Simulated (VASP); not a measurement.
# A VASP study of LiH (r2SCAN + rVV10): structure first, properties next, part 2 of 5

Aim: relax LiH, then compute properties on the relaxed cell. The start is a cell from a database of measured crystal structures.

VASP 6.6.1; r2SCAN with rVV10; plane waves and PAW (Li_sv, H).

So far, gap on the k-mesh (eV): step 2 (relaxing cell and atoms (r2SCAN + rVV10)) 3.84.

The database entry behind the starting cell differs from later determinations by our own check (the deuteride, about 0.2 % short), so it need not match the best structure at ambient conditions.

## Step 3: Second relaxation

The basis stayed that of the start cell while the cell moved. A rerun from the cell reached resets it; the error of the finite cutoff stays. The mesh changes with the cell too.

File INCAR:

```
SYSTEM = LiH
PREC = Accurate
ENCUT = 650
EDIFF = 1E-06
NELM = 100
ISMEAR = 0
SIGMA = 0.05
LREAL = .FALSE.
ALGO = Normal
METAGGA = R2SCAN
LUSE_VDW = .TRUE.
IVDW_NL = 2
BPARAM = 11.95
CPARAM = 0.0093
LASPH = .TRUE.
NBANDS = 8
LORBIT = 11
LWAVE = .FALSE.
LCHARG = .FALSE.
KPAR = 2
IBRION = 2
NSW = 60
ISIF = 3
EDIFFG = -0.01
```

File POSCAR:

```
LiH
1.0
    0.0000000000      1.9903819246      1.9903819246
    1.9903819246      0.0000000000      1.9903819246
    1.9903819246      1.9903819246      0.0000000000
Li H
1 1
Direct
    0.0000000000      0.0000000000      0.0000000000
    0.5000000000      0.5000000000      0.5000000000
```

File KPOINTS:

```
Automatic mesh
0
Gamma
10 10 10
0 0 0
```

The projector-augmented-wave data sets are Li_sv and H (PBE family, release 64).

On the command line:

```console
$ mpirun -np 2 vasp_std
```

Log:

```text
[banner, memory and clock lines left out]
running    2 mpi-ranks, on    1 nodes
 distrk:  each k-point on    1 cores,    2 groups
 distr:  one band on    1 cores,    1 groups

 POSCAR found type information on POSCAR LiH
 POSCAR found :  2 types and       2 ions
 [... a notice as in an earlier step ...]

 [... a notice as in an earlier step ...]

 LDA part: xc-table for (None), standard interpolation
 POSCAR, INCAR and KPOINTS ok, starting setup
 FFT: planning ... GRIDC
 FFT: planning ... GRID_SOFT
 FFT: planning ... GRID
 WAVECAR not read
 entering main loop
       N       E                     dE             d eps       ncg     rms          rms(c)
Total rVV10 correction in eV:      0.0925842     4.0000000
Total rVV10 correction in eV:      0.0925842     4.0000000
DAV:   1    -0.272853998100E+01   -0.27285E+01   -0.17511E+03   768   0.544E+02
DAV:   2    -0.724128043978E+01   -0.45127E+01   -0.44753E+01  1032   0.548E+01
DAV:   3    -0.730905009519E+01   -0.67770E-01   -0.67770E-01   952   0.623E+00
DAV:   4    -0.730988198649E+01   -0.83189E-03   -0.83189E-03  1144   0.433E-01
DAV:   5    -0.730989242146E+01   -0.10435E-04   -0.10435E-04  1032   0.229E-02    0.273E+00
Total rVV10 correction in eV:      0.0975062     3.9999997
Total rVV10 correction in eV:      0.0975062     3.9999997
DAV:   6    -0.677633208836E+01    0.53356E+00   -0.17157E-01  1048   0.314E+00    0.161E+00
Total rVV10 correction in eV:      0.1065706     3.9999997
Total rVV10 correction in eV:      0.1065706     3.9999997
DAV:   7    -0.671281653231E+01    0.63516E-01   -0.20175E-01   768   0.231E+00    0.279E-01
Total rVV10 correction in eV:      0.1054656     3.9999997
Total rVV10 correction in eV:      0.1054656     3.9999997
DAV:   8    -0.671321619387E+01   -0.39966E-03   -0.62676E-03   880   0.627E-01    0.115E-01
Total rVV10 correction in eV:      0.1062243     3.9999997
Total rVV10 correction in eV:      0.1062243     3.9999997
DAV:   9    -0.671361082938E+01   -0.39464E-03   -0.10940E-03   968   0.275E-01    0.237E-02
Total rVV10 correction in eV:      0.1060679     3.9999997
Total rVV10 correction in eV:      0.1060679     3.9999997
DAV:  10    -0.671359588688E+01    0.14942E-04   -0.56443E-05   936   0.625E-02    0.403E-03
Total rVV10 correction in eV:      0.1060818     3.9999997
Total rVV10 correction in eV:      0.1060818     3.9999997
DAV:  11    -0.671359260882E+01    0.32781E-05   -0.17852E-06  1016   0.144E-02    0.904E-04
Total rVV10 correction in eV:      0.1060795     3.9999997
Total rVV10 correction in eV:      0.1060795     3.9999997
DAV:  12    -0.671359129670E+01    0.13121E-05   -0.10708E-07   688   0.282E-03    0.347E-04
Total rVV10 correction in eV:      0.1060793     3.9999997
Total rVV10 correction in eV:      0.1060793     3.9999997
DAV:  13    -0.671359140987E+01   -0.11317E-06   -0.80348E-09   520   0.822E-04
Total rVV10 correction in eV:      0.1060792     3.9999997
Total rVV10 correction in eV:      0.1060792     3.9999997
   1 F= -.67135914E+01 E0= -.67135914E+01  d E =-.671359E+01
 curvature:   0.00 expect dE= 0.000E+00 dE for cont linesearch  0.000E+00
 trial: gam= 0.00000 g(F)=  0.563E-62 g(S)=  0.592E-05 ort = 0.000E+00 (trialstep = 0.100E+01)
 search vector abs. value=  0.592E-05
 reached required accuracy - stopping structural energy minimisation
```

Wall time 36 s (2 MPI ranks of AMD EPYC 7R43, shared host); peak memory 0.34 GiB.

From OUTCAR (step 3):

```text
  LATTYP: Found a face centered cubic cell.
 ALAT       =     3.9807638492

The static configuration has the point symmetry O_h .

 Found     47 irreducible k-points:

   k-points           NKPTS =     47   k-points in BZ     NKDIM =     47   number of bands    NBANDS=      8

   ENCUT  =  650.0 eV  47.77 Ry    6.91 a.u.   5.85  5.85  5.85*2*pi/ulx,y,z

   NELECT =       4.0000    total number of electrons

 E-fermi :   0.3698

 k-point     1 :       0.0000    0.0000    0.0000
  band No.  band energies     occupation
      1     -45.7570      2.00000
      2      -5.6280      2.00000
      3      17.8111      0.00000
      4      19.5092      0.00000
      5      19.5092      0.00000
      6      19.5097      0.00000
      7      23.9562      0.00000
    ...

 k-point     2 :       0.1000    0.0000    0.0000
  band No.  band energies     occupation
      1     -45.7521      2.00000
      2      -5.4457      2.00000
      3      15.9781      0.00000
      4      18.5075      0.00000
      5      19.0489      0.00000
      6      19.0493      0.00000
      7      23.7274      0.00000
    ...

  Total        0.0090461      0.0090461      0.0090461     -0.0000000      0.0000000      0.0000000
  in kB        0.9190368      0.9190368      0.9190368     -0.0000000      0.0000000      0.0000000
  external PRESSURE =       0.9190368 kB  Pullay stress =       0.0000000 kB

 POSITION                                       TOTAL-FORCE (eV/Angst)
 -----------------------------------------------------------------------------------
      0.00000      0.00000      0.00000         0.000000     -0.000000      0.000000
      1.99038      1.99038      1.99038        -0.000000      0.000000     -0.000000
 -----------------------------------------------------------------------------------
    total drift:                                0.000000     -0.000000     -0.000000

  FREE ENERGIE OF THE ION-ELECTRON SYSTEM (eV)
  ---------------------------------------------------
  free  energy   TOTEN  =        -6.7135914099 eV

  energy  without entropy=       -6.7135914099  energy(sigma->0) =       -6.71359141

 total charge
# of ion       s       p       d       tot
------------------------------------------
    1        2.018   0.020   0.000   2.037
    2        0.557   0.002   0.000   0.559
--------------------------------------------------
tot          2.575   0.021   0.000   2.596

[... 5 parts as in an earlier step ...]

[... 6 further parts left out ...]
```

Little changed from the start: no atom moved by 0.005 Å and no cell edge by 0.1 %.

Numbers from this step:

```yaml
irreducible_k_points: 47
free_energy_toten: -6.714 eV
fermi_energy: 0.3698 eV
pressure: 0.09190 GPa
valence_top_at_k: 0.5, 0.5, 0
conduction_bottom_at_k: 0.5, 0.5, 0
least_direct_gap_at_k: 0.5, 0.5, 0
scf_cycles_over_all_ionic_steps: 13
gap_on_the_k_mesh: 3.529 eV
least_direct_gap_on_the_k_mesh: 3.529 eV
```

It ends with forces that vanish by symmetry and a pressure of 0.09 GPa. The volume moved by under 0.01 %: the run met its threshold at the first step.

## Step 4: Density, ELF and potential (r2SCAN + rVV10)

A single point on the relaxed cell gives a clean self-consistent state, with density, ELF and potential written out.

Changes to INCAR since step 3:

```diff
@@ -18,7 +18,5 @@
 LWAVE = .FALSE.
-LCHARG = .FALSE.
-KPAR = 2
-IBRION = 2
-NSW = 60
-ISIF = 3
-EDIFFG = -0.01
+LCHARG = .TRUE.
+ISIF = 2
+LELF = .TRUE.
+LVHAR = .TRUE.
```

POSCAR is that of step 3.

KPOINTS is that of step 3.

On the command line:

```console
$ mpirun -np 2 vasp_std
```

Log:

```text
[banner, memory and clock lines left out]
running    2 mpi-ranks, on    1 nodes
 distrk:  each k-point on    2 cores,    1 groups
 distr:  one band on    1 cores,    2 groups

 POSCAR found type information on POSCAR LiH
 POSCAR found :  2 types and       2 ions
 [... a notice as in an earlier step ...]

 [... a notice as in an earlier step ...]

 LDA part: xc-table for (None), standard interpolation
 POSCAR, INCAR and KPOINTS ok, starting setup
 FFT: planning ... GRIDC
 FFT: planning ... GRID_SOFT
 FFT: planning ... GRID
 WAVECAR not read
 entering main loop
       N       E                     dE             d eps       ncg     rms          rms(c)
Total rVV10 correction in eV:      0.0925842     4.0000000
[... 2 cycles as in an earlier step ...]
DAV:   3    -0.730905009520E+01   -0.67770E-01   -0.67770E-01   952   0.623E+00
[... 2 cycles as in an earlier step ...]
Total rVV10 correction in eV:      0.0975062     3.9999997
[... 1 cycle as in an earlier step ...]
Total rVV10 correction in eV:      0.1065706     3.9999997
[... 1 cycle as in an earlier step ...]
Total rVV10 correction in eV:      0.1054656     3.9999997
[... 1 cycle as in an earlier step ...]
Total rVV10 correction in eV:      0.1062243     3.9999997
[... 1 cycle as in an earlier step ...]
Total rVV10 correction in eV:      0.1060679     3.9999997
[... 1 cycle as in an earlier step ...]
Total rVV10 correction in eV:      0.1060818     3.9999997
[... 1 cycle as in an earlier step ...]
Total rVV10 correction in eV:      0.1060795     3.9999997
[... 1 cycle as in an earlier step ...]
Total rVV10 correction in eV:      0.1060793     3.9999997
DAV:  13    -0.671359140987E+01   -0.11317E-06   -0.80356E-09   520   0.822E-04
Total rVV10 correction in eV:      0.1060792     3.9999997
   1 F= -.67135914E+01 E0= -.67135914E+01  d E =-.167326E-39
```

Run time: 29 s. Hardware: 2 MPI ranks; peak memory 0.27 GiB; 56 s of CPU time.

Parts of OUTCAR (step 4):

```text
The static configuration has the point symmetry O_h .

 Found     47 irreducible k-points:

   NELECT =       4.0000    total number of electrons

 E-fermi :   0.3698

  Total        0.0090461      0.0090461      0.0090461      0.0000000      0.0000000     -0.0000000
  in kB        0.9190368      0.9190368      0.9190368      0.0000000      0.0000000     -0.0000000
  external PRESSURE =       0.9190368 kB  Pullay stress =       0.0000000 kB

 POSITION                                       TOTAL-FORCE (eV/Angst)
 -----------------------------------------------------------------------------------
      0.00000      0.00000      0.00000         0.000000      0.000000     -0.000000
      1.99038      1.99038      1.99038        -0.000000     -0.000000      0.000000
 -----------------------------------------------------------------------------------
    total drift:                                0.000000     -0.000000     -0.000000

[... 18 parts as in an earlier step ...]
```

This step gave:

| Property | Result |
| --- | --- |
| SCF cycles | 13 |

Valence electrons inside each PAW sphere by angular momentum. Sphere charges, by row:

| atom | s (e) | p (e) | d (e) | tot (e) |
| --- | --- | --- | --- | --- |
| Li1 | 2.018 | 0.02 | 0 | 2.037 |
| H2 | 0.557 | 0.002 | 0 | 0.559 |

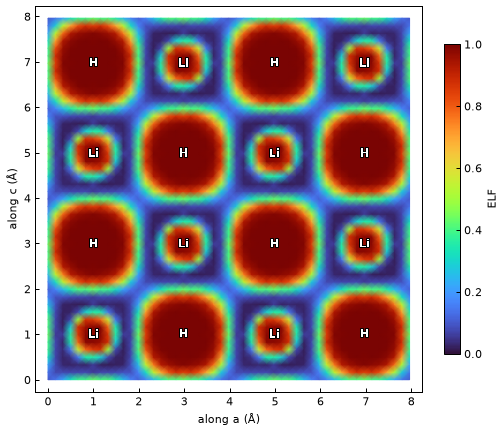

ELF in the ac plane of the conventional cell at fractional y = 0.000, with atoms of Li and H within 0.2 Å of it. It is the smooth field of the valence electrons, not physical close to the nuclei. The map starts off the cell's origin, so that atoms lie inside it.

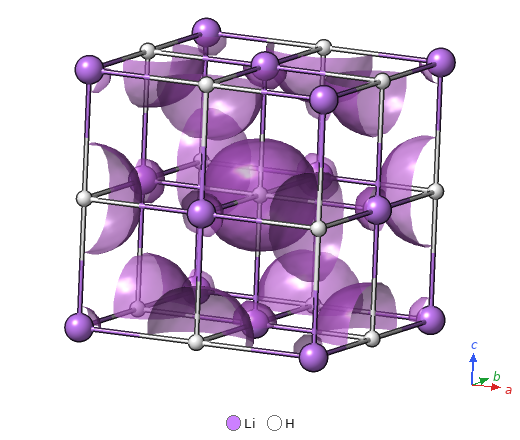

Surface of ELF = 0.85.

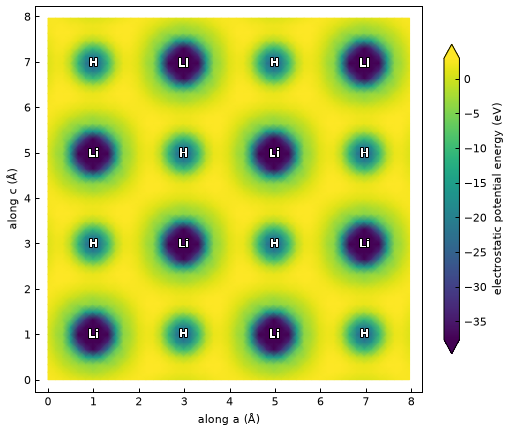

Electrostatic potential energy in the ac plane of the conventional cell at fractional y = 0.000, with atoms of Li and H within 0.2 Å of it. With pseudopotentials it is smooth inside the atoms' cores, unlike the true potential. The map starts off the cell's origin, so that atoms lie inside it.

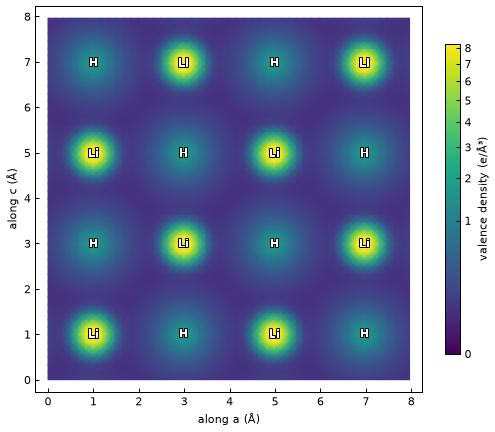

Valence density in the ac plane of the conventional cell at fractional y = 0.000, with atoms of Li and H within 0.2 Å of it. It is the smooth field of the valence electrons, not physical close to the nuclei. The map starts off the cell's origin, so that atoms lie inside it. The colour scale is stretched toward low values.

In this run the pressure is 0.09 GPa, small enough to go on.

## Step 5: Bands along the symmetry lines (r2SCAN + rVV10)

The mesh alone shows little of the dispersion and can miss band extrema, so KPOINTS_OPT adds a path through the symmetry points after the self-consistent cycle.

Changes to INCAR since step 4:

```diff
@@ -15,8 +15,6 @@
 LASPH = .TRUE.
-NBANDS = 8
+NBANDS = 14
 LORBIT = 11
 LWAVE = .FALSE.
-LCHARG = .TRUE.
-ISIF = 2
-LELF = .TRUE.
-LVHAR = .TRUE.
+LCHARG = .FALSE.
+KPAR = 2
```

POSCAR is that of step 4.

KPOINTS is that of step 4.

File KPOINTS_OPT:

```
Line mode
16
Line-mode
Reciprocal
  0.00000000   0.00000000   0.00000000 GAMMA
  0.50000000   0.00000000   0.50000000 X

  0.50000000   0.00000000   0.50000000 X
  0.50000000   0.25000000   0.75000000 W

  0.50000000   0.25000000   0.75000000 W
  0.37500000   0.37500000   0.75000000 K

  0.37500000   0.37500000   0.75000000 K
  0.00000000   0.00000000   0.00000000 GAMMA

  0.00000000   0.00000000   0.00000000 GAMMA
  0.50000000   0.50000000   0.50000000 L

  0.50000000   0.50000000   0.50000000 L
  0.62500000   0.25000000   0.62500000 U

  0.62500000   0.25000000   0.62500000 U
  0.50000000   0.25000000   0.75000000 W

  0.50000000   0.25000000   0.75000000 W
  0.50000000   0.50000000   0.50000000 L

  0.50000000   0.50000000   0.50000000 L
  0.37500000   0.37500000   0.75000000 K

  0.62500000   0.25000000   0.62500000 U
  0.50000000   0.00000000   0.50000000 X
```

On the command line:

```console
$ mpirun -np 2 vasp_std
```

Log:

```text
[... set-up lines as in an earlier step ...]
 entering main loop
       N       E                     dE             d eps       ncg     rms          rms(c)
Total rVV10 correction in eV:      0.0925842     4.0000000
Total rVV10 correction in eV:      0.0925842     4.0000000
DAV:   1     0.195820457553E+01    0.19582E+01   -0.16744E+03  1316   0.307E+02
DAV:   2    -0.709808992059E+01   -0.90563E+01   -0.89578E+01  1786   0.656E+01
DAV:   3    -0.730824193628E+01   -0.21015E+00   -0.20996E+00  1654   0.803E+00
DAV:   4    -0.730988274241E+01   -0.16408E-02   -0.16407E-02  1526   0.610E-01
DAV:   5    -0.730989247304E+01   -0.97306E-05   -0.97306E-05  1638   0.390E-02    0.273E+00
Total rVV10 correction in eV:      0.0975062     3.9999997
Total rVV10 correction in eV:      0.0975062     3.9999997
DAV:   6    -0.677619778029E+01    0.53369E+00   -0.13228E-01  1330   0.180E+00    0.161E+00
Total rVV10 correction in eV:      0.1065863     3.9999997
Total rVV10 correction in eV:      0.1065863     3.9999997
DAV:   7    -0.671275311094E+01    0.63445E-01   -0.15894E-01  1400   0.138E+00    0.283E-01
Total rVV10 correction in eV:      0.1054754     3.9999997
Total rVV10 correction in eV:      0.1054754     3.9999997
DAV:   8    -0.671317225597E+01   -0.41915E-03   -0.63461E-03  1738   0.365E-01    0.122E-01
Total rVV10 correction in eV:      0.1062063     3.9999997
Total rVV10 correction in eV:      0.1062063     3.9999997
DAV:   9    -0.671360323486E+01   -0.43098E-03   -0.86110E-04  1458   0.168E-01    0.233E-02
Total rVV10 correction in eV:      0.1060635     3.9999997
Total rVV10 correction in eV:      0.1060635     3.9999997
DAV:  10    -0.671359594302E+01    0.72918E-05   -0.43354E-05  1640   0.391E-02    0.393E-03
Total rVV10 correction in eV:      0.1060774     3.9999997
Total rVV10 correction in eV:      0.1060774     3.9999997
DAV:  11    -0.671359231003E+01    0.36330E-05   -0.19283E-06  1562   0.951E-03    0.467E-04
Total rVV10 correction in eV:      0.1060796     3.9999997
Total rVV10 correction in eV:      0.1060796     3.9999997
DAV:  12    -0.671359119473E+01    0.11153E-05   -0.75511E-08  1256   0.169E-03    0.366E-04
Total rVV10 correction in eV:      0.1060792     3.9999997
Total rVV10 correction in eV:      0.1060792     3.9999997
DAV:  13    -0.671359142769E+01   -0.23297E-06   -0.78410E-09   790   0.508E-04
Total rVV10 correction in eV:      0.1060792     3.9999997
Total rVV10 correction in eV:      0.1060792     3.9999997
   1 F= -.67135914E+01 E0= -.67135914E+01  d E =-.204299E-29
 Start KPOINTS_OPT (optional k-point list driver)
k-point batch [1-47\160]
       N       E                     dE             ncg
DAV:   1    -0.397327282221E+04   -0.12886E+05     1316
DAV:   2    -0.441986607122E+04   -0.44659E+03     1826
DAV:   3    -0.442953072936E+04   -0.96647E+01     1742
DAV:   4    -0.442959488450E+04   -0.64155E-01     1604
DAV:   5    -0.442959542116E+04   -0.53666E-03     1792
DAV:   6    -0.442959542756E+04   -0.64047E-05     1662
DAV:   7    -0.442959542767E+04   -0.10847E-06     1726
[...]
k-point batch [142-160\160]
       N       E                     dE             ncg
DAV:   1     0.404054714245E+04   -0.56880E+04      532
DAV:   2     0.388992089291E+04   -0.15063E+03      696
DAV:   3     0.388762174015E+04   -0.22992E+01      754
DAV:   4     0.388761448595E+04   -0.72542E-02      658
DAV:   5     0.388761445047E+04   -0.35478E-04      788
DAV:   6     0.388761445021E+04   -0.25750E-06      700
```

Elapsed: 94 s, on 2 MPI ranks; peak memory 0.34 GiB; 3.1 min of CPU time.

OUTCAR, selected parts (step 5):

```text
   k-points           NKPTS =     47   k-points in BZ     NKDIM =     47   number of bands    NBANDS=     14

   NELECT =       4.0000    total number of electrons

 E-fermi :   0.3005

 k-point     3 :       0.2000    0.0000    0.0000
  band No.  band energies     occupation
      1     -45.7399      2.00000
      2      -4.9166      2.00000
      3      12.3772      0.00000
      4      17.1616      0.00000
      5      18.3535      0.00000
      6      18.3538      0.00000
      7      24.7583      0.00000
    ...

  Total        0.0090491      0.0090491      0.0090491     -0.0000000      0.0000000      0.0000000
  in kB        0.9193383      0.9193383      0.9193383     -0.0000000      0.0000000      0.0000000
  external PRESSURE =       0.9193383 kB  Pullay stress =       0.0000000 kB

 POSITION                                       TOTAL-FORCE (eV/Angst)
 -----------------------------------------------------------------------------------
      0.00000      0.00000      0.00000        -0.000000      0.000000     -0.000000
      1.99038      1.99038      1.99038         0.000000     -0.000000      0.000000
 -----------------------------------------------------------------------------------
    total drift:                                0.000000     -0.000000     -0.000000

  FREE ENERGIE OF THE ION-ELECTRON SYSTEM (eV)
  ---------------------------------------------------
  free  energy   TOTEN  =        -6.7135914277 eV

  energy  without entropy=       -6.7135914277  energy(sigma->0) =       -6.71359143

[... 13 parts as in an earlier step ...]

[... 3 further parts left out ...]
```

Numbers from this step:

```
bands                             : 14
Fermi energy                      : 0.3005 eV
pressure                          : 0.09193 GPa
least gap on mesh and path        : 3.529 eV
least direct gap on mesh and path : 3.529 eV
valence top at k                  : 0.5, 0, 0.5
least direct gap at k             : 0.5, 0, 0.5
```

Electronic bands along the path, in eV, zero at the valence-band top; v1 is the highest filled band, c1 the lowest empty one:

| point | v1 | c1 | c2 |
| --- | --- | --- | --- |
| Γ | -5.54 | 17.89 | 19.59 |
| X | 0.00 | 3.53 | 11.82 |
| W | -0.26 | 5.94 | 5.94 |
| K | -0.54 | 4.74 | 8.44 |
| Γ | -5.54 | 17.89 | 19.59 |
| L | -2.71 | 5.69 | 15.10 |
| U | -0.54 | 4.74 | 8.44 |
| W | -0.26 | 5.94 | 5.94 |
| L | -2.71 | 5.69 | 15.10 |
| K | -0.54 | 4.74 | 8.44 |
| jump to U | -0.54 | 4.74 | 8.44 |
| X | 0.00 | 3.53 | 11.82 |

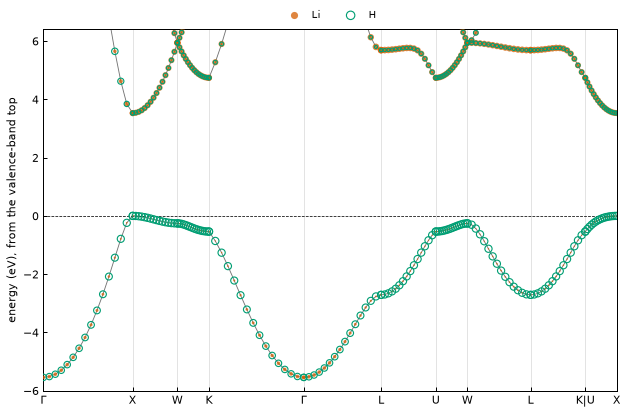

Electronic bands along the path; dots are coloured as in the legend, and their area grows with the weight.

The path finds the gap of the mesh within 0.02 eV, so the mesh comes close to both band edges.

[end of part 2 of 5]

[Lines on the potential files, build, host, timing and source positions are cut from VASP's logs without a mark.]

[Logs are printed without paths, hosts, clocks, repeated set-up lines and the standing remarks that a program may print on its own settings, such as how far it seeks lower states.]

[Hosts, paths, dates, database ids (printed as entryN), source tags and the programs' standing remarks are cut or masked in the printed files.]

[A measured line is paired with the nearest computed mode of its activity, which favours agreement.]

[In band tables of VASP the shares of atoms and orbitals are scaled to a sum of 1 inside the atoms' spheres.]
